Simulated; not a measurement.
# Straining Be3N2 (R3m): density functionals against G0W0

Does the cheap functional get the change of gap under strain right for Be3N2 (R3m)?

Method: a semilocal functional, HSE06 and G0W0, plane waves, PAW.

## 1. Starting point

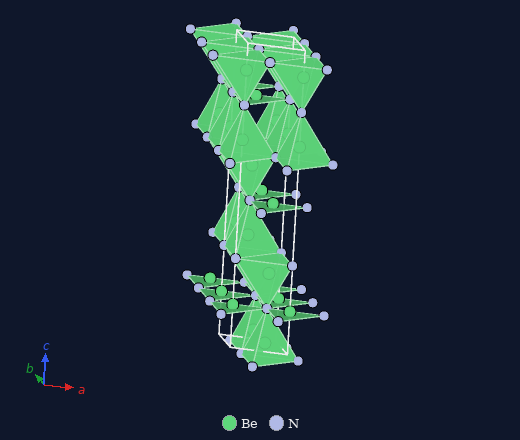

The cell as given, slightly off an axis (beryllium green, nitrogen light blue). 1×2×1 cells are drawn. This picture shows the conventional cell, with its axes. Some periodic images of atoms are drawn too.

The start is the Materials Project's (PBE, PBE+U or r2SCAN) relaxed structure.

## 2. Unstrained: relaxing the ions

Gaps follow bond lengths, so the structure is brought to rest first.

This step: DFT, LDA, plane waves, PAW; PAW set soft_1.

Contents of input.yaml:

```yaml
crystal:
  lattice:
    - [1.4198050555, 0.819724831, 4.8662156628]
    - [-1.4198050555, 0.819724831, 4.8662156628]
    - [0.0, -1.639449662, 4.8662156628]
  atoms:
    - { symbol: Be, position: [0.85900108, 0.85900108, 0.85900108] }
    - { symbol: Be, position: [0.31769456, 0.31769456, 0.31769456] }
    - { symbol: Be, position: [0.08880677, 0.08880677, 0.08880677] }
    - { symbol: "N", position: [0.20416268, 0.20416268, 0.20416268] }
    - { symbol: "N", position: [0.70843491, 0.70843491, 0.70843491] }
kpoints:
  mp_grid: { grid: [8, 8, 8] }
hamiltonian:
  xc: lda
  pseudopotentials: { kind: paw, paw: { folder: soft_1 }, xc_functional: pbe }
scf:
  occupations: { method: fermi_dirac, width: 0.02 }
relax:
  f_tol: 0.01
```

Run with:

```bash
$ dft run input.yaml --threads 3 --pin off --max-ram 92160MiB --backend cuda --events-out ev --progress --plain --runs-dir out --devices 1 --max-vram 13GiB
```

Numbers of over 12 decimals in the logs are rounded to 6 here.

Output:

```text
basis.fft_grid_basis auto: the FFT boxes are laid along the combinations [[1, 0, -1], [0, 1, -1], [0, 0, 1]] of the cell's own vectors, 2.840, 2.840 and 5.135 Å long. The dense box has 20×20×36 points. Along the cell's own vectors, as sized, it would have 36×36×36, 3.24 times as many. Of the 6 symmetry operations that the crystal satisfies within crystal.symmetry.tolerance (time reversal apart; of a slab, those that  [...]
GPUs: using 1 of 1 available (devices: 1).
Engine: dft, x86_64-unknown-linux-gnu
Pseudopotentials: kind: paw
Pseudopotential: Be, paw, valence charge 2, recommended cutoff 420 eV (normal), soft_1/Be.paw
Pseudopotential: N, paw, valence charge 5, recommended cutoff 420 eV (normal), soft_1/N.paw
Functional definition: SPW92
  exchange = slater_x
  correlation = pw_c
device memory: the entry about to start is reckoned to put 1.2 GiB on a device that reports 58.2 GiB free (of which the cap on the GPU budget leaves the run 13.0 GiB)
GPU FFT provider: cuFFT
GPU libraries: cuBLAS 13.8.2, cuFFT 12.4.0, cuSOLVER 12.3.4
Crystal: 5 atoms, lattice volume = 33.981 Å³
Basis set: ecut = 420 eV, 671 PW (Γ), FFT grids on a1−a3, a2−a3, a3
Bands: 13, of which v1, the nominal top of the filled ones, is band 8 counted from 1 (7 counted from 0)
Symmetry: 6 space group operations
Space group: R3m (ITA 160), of the structure as read, at distance tolerance 3.2e-5 Å
k-points: 65 of 512 (time reversal used)
Non-local potential: Be, projectors of the file, l = 0: 2, l = 1: 2, l = 2: 1
Non-local potential: N, projectors of the file, l = 0: 2, l = 1: 2, l = 2: 1
PAW form: soft (Blöchl's): semilocal exchange-correlation on the pseudo side does not see the compensation charge
PAW frozen core: Be, regenerated for the run's functional, and the local potential with it (the file was generated under x = pbe(κ = 0.804, μ = 0.219515), c = pbe(β = 0.066725))
PAW frozen core: N, regenerated for the run's functional, and the local potential with it (the file was generated under x = pbe(κ = 0.804, μ = 0.219515), c = pbe(β = 0.066725))
PAW one-centre angular grid: Be, 110 points (default); XC on 64 Gauss nodes
PAW one-centre angular grid: N, 110 points (default); XC on 64 Gauss nodes
Initial density: superposition of atomic densities (chi_scale 0.1, normalization cell, long waves kept (reshape's long-wave potential 0.01 eV rms))
Initial wavefunctions: pseudopotential atomic-orbital guess
GPU buffer pool allocated for 14400 grid points (all kernels)
GPU transforms: local potential and band sums: pruned to the plane-wave sphere, on 20×20×36
Functional: x = slater, c = lda
SCF iter   1: F=—  HF=-1020.105212 eV  |F-HF|=—  |Δ(HF+E_count)|=         —  Δρ=1.20e-1  dr2=5.70e0  ethr=3.10e-3  ⟨swp⟩=6.1  Hψ=5155  notcnv=0
preconditioner: auto → none  [insulator: Δε(μ)=4.431 eV  Ē_g=15.783 eV  σ=0.020 eV  W_gap=1.00  n_scr=2 (ndim 8)  ℏωp=25.5 eV  f_vac=0.000  D(μ)=0.00/eV (n_scr^D=0)  ε∞_Penn≈3.6]
SCF iter   2: F=—  HF=-1018.337135 eV  |F-HF|=—  |Δ(HF+E_count)|=    1.77e0  Δρ=3.38e-2  dr2=2.56e-1  ethr=3.10e-3  ⟨swp⟩=2.5  Hψ=2172  notcnv=0  defer=65
SCF iter   3: F=—  HF=-1018.280072 eV  |F-HF|=—  |Δ(HF+E_count)|=   5.71e-2  Δρ=1.23e-2  dr2=3.21e-2  ethr=1.60e-3  ⟨swp⟩=1.2  Hψ=1375  notcnv=0  defer=65
SCF iter   4: F=—  HF=-1018.274869 eV  |F-HF|=—  |Δ(HF+E_count)|=   5.20e-3  Δρ=1.07e-3  dr2=1.10e-3  ethr=2.01e-4  ⟨swp⟩=3.0  Hψ=1383  notcnv=0  defer=65
SCF iter   5: F=—  HF=-1018.274551 eV  |F-HF|=—  |Δ(HF+E_count)|=   3.18e-4  Δρ=3.51e-4  dr2=4.59e-5  ethr=6.90e-6  ⟨swp⟩=2.2  Hψ=1432  notcnv=0  defer=65
SCF iter   6: F=-1018.274539 eV  HF=-1018.274540 eV  |F-HF|=6.86e-7  |Δ(HF+E_count)|=   1.08e-5  Δρ=9.36e-5  dr2=1.57e-6  ethr=1.56e-8  ⟨swp⟩=5.0  Hψ=2856  notcnv=0
SCF 1 converged in 6 iterations: F = -1018.274539 eV  dr2 = 1.57e-6
[...]
relax step   1: F+E_penalty+E_count = -1018.27453907 eV  Δ(F+E_penalty+E_count) = +0.000e0 eV  max|allowed force component| = 4.544e-2 eV/Å  Δτ_max = 0.0000 Å  (6 SCF iters, dr2 threshold 2.50e-6 eV, accepted)
[...]
relax step   2: F+E_penalty+E_count = -1018.27464440 eV  Δ(F+E_penalty+E_count) = -1.053e-4 eV  max|allowed force component| = 2.327e-2 eV/Å  Δτ_max = 0.0011 Å  (6 SCF iters, dr2 threshold 1.29e-7 eV, accepted)
[...]
relax step   3: F+E_penalty+E_count = -1018.27467377 eV  Δ(F+E_penalty+E_count) = -2.937e-5 eV  max|allowed force component| = 6.699e-3 eV/Å  Δτ_max = 0.0008 Å  (6 SCF iters, accepted)
SCF converged after 6 iterations
Free energy (F): -1018.274674 eV
Harris-Foulkes:  -1018.274674 eV  (|F-HF|=5.68e-13)
Internal energy: -1018.274674 eV  (E = F + TS)
E sigma→0 (E₀):  -1018.274674 eV
Fermi energy:    9.064575 eV
--- Per-component energies (eV) ---
  E_band       = 25.246669
  E_kinetic    = 328.392704
  E_local      = -382.686541  (includes V_loc(G=0)·N_el)
  E_nonlocal   = 84.315781
  E_hartree    = 129.272882
  E_xc         = -180.535632
  E_vxc        = -215.098140  (∫ρ·V_xc dr)
  E_paw        = -402.145550  (= ΣΔE_a)
  E_vpaw       = -48.224555  (= ΣTr[D̂ρ^β])
  E_aug_tail   = 0.001666  (compensation charges beyond the density's cutoff)
  E_ewald      = -595.140933
  E_core_change = 0.250949  (= ΣΔE_core)
  E_smearing   = -0.000000  (= −TS)
  E_closure    = -0.000000  (closes the sum)
  Σ components = -1018.274674   (vs F -1018.274674, Δ=0.00e0)
--- Forces (eV/Å), atoms counted from 1 ---
  atom   1  Be     0.00000000    -0.00000000    -0.00669897
  atom   2  Be     0.00000000     0.00000000    -0.00113740
  atom   3  Be     0.00000000     0.00000000     0.00319776
  atom   4  N      0.00000000    -0.00000000     0.00279063
  atom   5  N      0.00000000     0.00000000     0.00184887
  max |Σ_I F_I| component: 8.92e-7 eV/Å
--- Relaxed structure (3 steps of the walk, 3 accepted, 0 SCFs on fresh bases) ---
  F+E_penalty+E_count = -1018.27467377 eV   max|allowed force component| = 6.699e-3 eV/Å
  atoms:
    - { symbol: Be, position: [0.859010, 0.859010, 0.859010] }
    - { symbol: Be, position: [0.317570, 0.317570, 0.317570] }
    - { symbol: Be, position: [0.088903, 0.088903, 0.088903] }
    - { symbol: N, position: [0.204067, 0.204067, 0.204067] }
    - { symbol: N, position: [0.708549, 0.708549, 0.708549] }
```

Run time: 7.2 s. Hardware: 1 × NVIDIA H100 80GB HBM3 (shared by 6 runs) with 3 threads of AMD EPYC 7R13 (Zen 3), shared host; peak memory 0.91 GiB; 4.3 s of CPU time.

No atom moved by 0.005 Å in the relaxation.

## 3. Unstrained: LDA

Contents of input.yaml:

```yaml
crystal:
  lattice:
    - [1.4198050555, 0.819724831, 4.8662156628]
    - [-1.4198050555, 0.819724831, 4.8662156628]
    - [0.0, -1.639449662, 4.8662156628]
  atoms:
    - { symbol: Be, position: [0.8590101573, 0.8590101573, 0.8590101573] }
    - { symbol: Be, position: [0.3175702422, 0.3175702422, 0.3175702422] }
    - { symbol: Be, position: [0.0889033764, 0.0889033764, 0.0889033764] }
    - { symbol: "N", position: [0.2040672454, 0.2040672454, 0.2040672454] }
    - { symbol: "N", position: [0.7085489787, 0.7085489787, 0.7085489787] }
kpoints:
  mp_grid: { grid: [10, 10, 10] }
  band_path:
    path:
      - [0.0, 0.0, 0.0]
      - [-0.5, -0.5, -0.5]
      - [-0.5, -0.1855841, -0.8144159]
      - [-0.1855841, 0.1855841, -0.5]
      - [0.0, 0.0, -0.5]
      - [0.0, 0.34279205, -0.34279205]
      - [-0.34279205, 0.0, -0.65720795]
      - [-0.5, 0.0, -0.5]
    npoints: 1
hamiltonian:
  xc: lda
  pseudopotentials: { kind: paw, paw: { folder: soft_1 }, xc_functional: pbe }
scf:
  occupations: { method: fermi_dirac, width: 0.02 }
  n_extra_bands: 5
output:
  eigenvalues: true
  forces: true
  stress: true
```

Output:

```text
[...]
GPUs: using 1 of 1 available (devices: 1).
[...]
GPU FFT provider: cuFFT
GPU libraries: cuBLAS 13.8.2, cuFFT 12.4.0, cuSOLVER 12.3.4
Crystal: 5 atoms, lattice volume = 33.981 Å³
Basis set: ecut = 420 eV, 671 PW (Γ), FFT grids on a1−a3, a2−a3, a3
Bands: 13, of which v1, the nominal top of the filled ones, is band 8 counted from 1 (7 counted from 0)
Symmetry: 6 space group operations
[...]
k-points: 116 of 1000 (time reversal used)
[...]
GPU buffer pool allocated for 14400 grid points (all kernels)
[...]
SCF iter   1: F=—  HF=-1020.108900 eV  |F-HF|=—  |Δ(HF+E_count)|=         —  Δρ=1.20e-1  dr2=5.71e0  ethr=3.10e-3  ⟨swp⟩=6.1  Hψ=9165  notcnv=0
[...]
SCF iter   7: F=-1018.274816 eV  HF=-1018.274816 eV  |F-HF|=7.49e-9  |Δ(HF+E_count)|=   2.48e-7  Δρ=1.53e-5  dr2=3.28e-8  ethr=6.25e-10  ⟨swp⟩=9.9  Hψ=8143  notcnv=0
SCF 1 converged in 7 iterations: F = -1018.274816 eV  dr2 = 3.28e-8
[...]
NSCF: frozen V_eff on 8 k-points
SCF converged after 7 iterations
Free energy (F): -1018.274816 eV
[...]
Internal energy: -1018.274816 eV  (E = F + TS)
E sigma→0 (E₀):  -1018.274816 eV
Fermi energy:    9.066609 eV
[...]
--- Forces (eV/Å), atoms counted from 1 ---
  atom   1  Be     0.00000000    -0.00000000    -0.00667165
  atom   2  Be    -0.00000000     0.00000000    -0.00120936
  atom   3  Be     0.00000000     0.00000000     0.00339919
  atom   4  N      0.00000000    -0.00000000     0.00276180
  atom   5  N     -0.00000000     0.00000000     0.00172977
  max |Σ_I F_I| component: 9.74e-6 eV/Å
--- Stress (GPa, compression-positive) ---
       -7.470439       0.000000       0.000000
        0.000000      -7.470439      -0.000000
       -0.000000      -0.000000      -7.488005
  P = ⅓ Tr σ = -7.4763 GPa (-74.763 kbar)
--- Band table (eV; the first three rows and the last of 116) ---
  k-point 0: bands = [... 4 lower, 6.5208, 7.2601, 7.7143, 7.7143, 13.8217, 15.4997, 15.8914, 15.8914, ... 1 higher]
  k-point 1: bands = [... 4 lower, 6.2961, 7.0292, 7.2168, 7.4503, 14.1958, 15.5268, 16.0915, 16.3568, ... 1 higher]
  k-point 2: bands = [... 4 lower, 5.6436, 5.7762, 6.8460, 6.9048, 14.6445, 15.0888, 16.9766, 17.4320, ... 1 higher]
  k-point 115: bands = [... 4 lower, 6.7444, 6.7444, 7.3667, 7.3667, 14.7054, 16.4931, 16.6578, 16.6578, ... 1 higher]
```

Elapsed: 8.5 s, on 1 × NVIDIA H100 80GB HBM3 (shared by 6 runs) with 3 threads; peak memory 0.88 GiB; 6.4 s of CPU time.

In the SCF lines HF is the Harris–Foulkes energy and dr2 the Hartree energy of the density residual, in eV; the loop may stop once dr2 is under the threshold and the program's other checks hold. Hψ counts applications of the Hamiltonian.

This step gave:

```yaml
pressure: -7.476 GPa
gap: 2.704 eV
valence_top_at: Γ
conduction_bottom_at: F
least_direct_gap: 3.765 eV
```

The gap is indirect, with the least direct gap 1.06 eV higher. The pressure of -7 GPa says that this functional would shrink the cell; it is kept.

## 4. Unstrained: G0W0

G0W0 replaces the xc potential by the self-energy, built once from these orbitals. Only a window of levels is corrected, while the sums run over the empty bands that the input names. This step takes PAW set soft_1 files.

This step: G0W0 on LDA, plane waves, PAW; PAW set soft_1.

input.yaml, the sections that differ from step 3:

```yaml
kpoints:
  mp_grid: { grid: [6, 6, 6] }
scf:
  occupations: { method: fixed }
gw:
  n_empty_bands: 127
  ecut_chi: 140
  qp_bands: [v2, c2]
  qp_kpoints: band_edges
  screening: { model: contour_deformation }
# crystal, hamiltonian: as in step 3
# output: removed
```

Output:

```text
GPUs: using 1 of 1 available (devices: 1).
[...]
GPU FFT provider: cuFFT
GPU libraries: cuBLAS 13.8.2, cuFFT 12.4.0, cuSOLVER 12.3.4
Crystal: 5 atoms, lattice volume = 33.981 Å³
Basis set: ecut = 420 eV, 671 PW (Γ)
Bands: 13, of which v1, the nominal top of the filled ones, is band 8 counted from 1 (7 counted from 0)
Symmetry: 6 space group operations
[...]
k-points: 32 of 216 (time reversal used)
[...]
GPU buffer pool allocated for 46656 grid points (all kernels)
[...]
SCF iter   1: F=—  HF=-1020.107670 eV  |F-HF|=—  |Δ(HF+E_count)|=         —  Δρ=1.20e-1  dr2=5.71e0  ethr=3.10e-3  ⟨swp⟩=5.0  Hψ=2235  notcnv=0  defer=90
[...]
SCF iter   9: F=-1018.272645 eV  HF=-1018.272645 eV  |F-HF|=2.07e-10  |Δ(HF+E_count)|=   4.31e-8  Δρ=3.06e-6  dr2=1.53e-9  ethr=6.25e-10  ⟨swp⟩=6.9  Hψ=1750  notcnv=0
SCF 1 converged in 9 iterations: F = -1018.272645 eV  dr2 = 1.53e-9
[...]
NSCF: frozen V_eff on 32 k-points, pencils in batches of 32, up to order 52
[...]
G₀W₀ screening: q 1/32
[... further progress lines ...]
[...]
SCF converged after 9 iterations
Free energy (F): -1018.272645 eV
[...]
Internal energy: -1018.272645 eV  (E = F + TS)
E sigma→0 (E₀):  -1018.272645 eV
Fermi energy:    7.715063 eV
[...]
--- Band table (eV; the first three rows and the last of 32) ---
  k-point 0: bands = [... 4 lower, 6.5220, 7.2610, 7.7151, 7.7151, 13.8222, 15.4999, 15.8913, 15.8913, ... 1 higher]
  k-point 1: bands = [... 4 lower, 5.9657, 6.1443, 7.0317, 7.0650, 14.5873, 15.1902, 16.7063, 17.0453, ... 1 higher]
  k-point 2: bands = [... 4 lower, 3.7447, 5.0835, 6.0391, 6.1029, 13.8313, 14.8533, 17.5274, 17.8440, ... 1 higher]
  k-point 31: bands = [... 4 lower, 6.7459, 6.7459, 7.3671, 7.3671, 14.7059, 16.4936, 16.6577, 16.6577, ... 1 higher]
--- G₀W₀: contour deformation, 6 samples at zero and on the imaginary axis and 2 off it, 216 q-points, 127 empty bands' worth ---
  eigenvalues of the whole cell's RPA ε∞ on this k-mesh (on a slab, of 1 + 4πα/V) = 4.4387, 4.4387, 4.8899; static W/v taken at q = 0 is 0.224464
  gw.qp_kpoints: band_edges: 16 of 32 stored k-points solved, in 1 pass; an edge of the gap read off the rows below is read off those points alone
    valence top: of the k-points left out ik 27 came nearest to being solved in a further pass, in band 8 (counted from 1, as in the quasiparticle table): it holds the edge there only if its correction is more favourable than any solved in that band by at least 0.743 eV; those differ by 0.225 eV
    conduction bottom: of the k-points left out ik 25 came nearest to being solved in a further pass, in band 9 (counted from 1, as in the quasiparticle table): it holds the edge there only if its correction is more favourable than any solved in that band by at least 0.563 eV; those differ by 0.365 eV
    ik  band        ε_KS         Σx   Σc(E_QP)       V_xc       Z   E_QP_lin       E_QP  E_QP is
     0     7      7.7151   -22.1464     3.0324   -18.4198  0.7964     7.0175     7.0209  root
     0     8      7.7151   -22.1464     3.0324   -18.4198  0.7964     7.0175     7.0209  root
     0     9     13.8222    -9.6398    -4.7919   -15.3406  0.8112    14.7374    14.7311  root
     0    10     15.4999    -7.5984    -5.0283   -13.7977  0.8211    16.6814    16.6709  root
     1     7      7.0317   -21.4819     2.9273   -17.8725  0.7938     6.3463     6.3497  root
     1     8      7.0650   -21.7253     3.1732   -17.7854  0.7945     6.2937     6.2983  root
     1     9     14.5873    -9.2126    -4.9251   -15.1682  0.8077    15.6267    15.6178  root
     1    10     15.1902    -6.9627    -4.9757   -13.1176  0.8208    16.3806    16.3694  root
[...]
31     7      7.3671   -21.9401     3.1756   -18.0031  0.7951     6.6011     6.6056  root
    31     8      7.3671   -21.9401     3.1756   -18.0031  0.7951     6.6011     6.6056  root
    31     9     14.7059    -9.2833    -5.1749   -15.5544  0.8052    15.8126    15.8022  root
    31    10     16.4936    -9.0014    -5.4028   -15.5712  0.7920    17.6750    17.6606  root
```

It took 23 s on 1 × NVIDIA H100 80GB HBM3 (shared by 6 runs) with 3 threads; peak memory 1.1 GiB.

This step gave:

- bands summed: 135
- RPA ε∞ on this mesh (eigenvalues): 4.439, 4.439, 4.890
- plane waves in the screening matrix: 129
- q-points in the mesh: 216
- G0W0 gap on the mesh: 4.188 eV
- k of the valence top: 0, 0, 0
- k of the conduction bottom: 0, -0.5, -0.5
- starting gap on the mesh: 2.704 eV
- Z at the valence top: 0.7964
- Z at the conduction bottom: 0.8371
- least direct G0W0 gap on the computed points: 5.272 eV

The gap on the mesh goes from 2.70 eV to 4.19 eV, a correction of +1.48 eV. Between the two edge states, bare exchange in place of the xc potential would open the gap by 8.55 eV, and correlation takes back 7.06 eV.

## 5. Unstrained: HSE06

The screened hybrid is the usual rung above semilocal functionals: a quarter of exact exchange, cut off beyond a few ångström.

This step: DFT, HSE06, plane waves, PAW; PAW set soft_1.

Edit input.yaml of step 4 so:

```diff
@@ -13,12 +13,20 @@
   mp_grid: { grid: [6, 6, 6] }
+  band_path:
+    path:
+      - [0.0, 0.0, 0.0]
+      - [-0.5, -0.5, -0.5]
+      - [-0.5, -0.1855841, -0.8144159]
+      - [-0.1855841, 0.1855841, -0.5]
+      - [0.0, 0.0, -0.5]
+      - [0.0, 0.34279205, -0.34279205]
+      - [-0.34279205, 0.0, -0.65720795]
+      - [-0.5, 0.0, -0.5]
+    npoints: 1
 hamiltonian:
-  xc: lda
-  pseudopotentials: { kind: paw, paw: { folder: soft_1 }, xc_functional: pbe }
+  xc: hse06
+  pseudopotentials: { kind: paw, paw: { folder: soft_1 } }
 scf:
   occupations: { method: fixed }
-gw:
-  n_empty_bands: 127
-  ecut_chi: 140
-  qp_bands: [v2, c2]
-  qp_kpoints: band_edges
-  screening: { model: contour_deformation }
+  n_extra_bands: 5
+output:
+  eigenvalues: true
```

Output:

```text
[...]
GPUs: using 1 of 1 available (devices: 1).
[...]
davidson cushion auto → on  (no smearing: the cushion is to keep the highest requested band from converging to the state above it; pin scf.eigensolver.cushion to override)
[...]
GPU FFT provider: cuFFT
GPU libraries: cuBLAS 13.8.2, cuFFT 12.4.0, cuSOLVER 12.3.4
Crystal: 5 atoms, lattice volume = 33.981 Å³
Basis set: ecut = 420 eV, 671 PW (Γ), FFT grids on a1−a3, a2−a3, a3
Bands: 13, of which v1, the nominal top of the filled ones, is band 8 counted from 1 (7 counted from 0)
Symmetry: 6 space group operations
[...]
k-points: 32 of 216 (time reversal used)
[...]
GPU buffer pool allocated for 14400 grid points (all kernels)
[...]
SCF iter   1: F=—  HF=-1053.136117 eV  |F-HF|=—  |Δ(HF+E_count)|=         —  Δρ=1.23e-1  dr2=5.96e0  ethr=1.00e-1  ⟨swp⟩=5.2  Hψ=1653  notcnv=0
[...]
hybrid outer 2: dexx = +6.533e-8 eV, tail = 8.45e-8 eV, Δε = 1.27e-3 eV (about 1.50e-4 eV left of the loop's levels)
[...]
hybrid SCF converged: 2 outer / 7 inner (+5 warm-up), last move |dexx| = 6.53e-8 eV, tail = 8.45e-8 eV
Stability not checked: this state was not tested for a lower state beside it, because the functional holds exact exchange (a hybrid, or Hartree-Fock), whose exchange loop this test does not read (fock_operator; see scf.lower_state_search)
Free energy (F): -1051.773596 eV
Frozen-core exchange: fock
[...]
Internal energy: -1051.773596 eV  (E = F + TS)
E sigma→0 (E₀):  -1051.773596 eV
Fermi energy:    7.076500 eV
[...]
--- Band table (eV; the first three rows and the last of 32) ---
  k-point 0: bands = [... 4 lower, 5.8539, 6.6455, 7.0765, 7.0765, 14.6035, 16.4962, 17.0501, 17.0501, ... 1 higher]
  k-point 1: bands = [... 4 lower, 5.2754, 5.3517, 6.3793, 6.4013, 15.4743, 16.2192, 17.8770, 18.3021, ... 1 higher]
  k-point 2: bands = [... 4 lower, 2.7206, 4.3439, 5.2635, 5.4014, 14.6994, 15.8552, 18.7017, 18.9729, ... 1 higher]
  k-point 31: bands = [... 4 lower, 6.1244, 6.1244, 6.6855, 6.6855, 15.6419, 17.5789, 17.8662, 17.8662, ... 1 higher]
```

The job ended after 20 s (1 × NVIDIA H100 80GB HBM3 (shared by 6 runs) with 3 threads; peak memory 1.5 GiB; 23 s of CPU time).

This step gave:

| Quantity | Value |
| --- | --- |
| gap | 4.019 eV |
| valence top at | Γ |
| conduction bottom at | F |
| least direct gap | 5.109 eV |
| exact-exchange fraction | 0.25 |

The gap stands +1.31 eV against LDA.

(Continued in part 2 of 4.)

[Paths, hosts, dates, memory and timing lines, banners, echoed tables and standing remarks are left out of the program output.]

[Logs are printed without paths, hosts, clocks, repeated set-up lines and the standing remarks that a program may print on its own settings, such as how far it seeks lower states.]

[Runs of the session that timed out or met a known fault of the program may be left out.]

[Cells called generated may have been cut or substituted from an entry of the Crystallography Open Database or the Materials Project.]

[Hosts, paths, dates, database ids (printed as entryN), source tags and the programs' standing remarks are cut or masked in the printed files.]
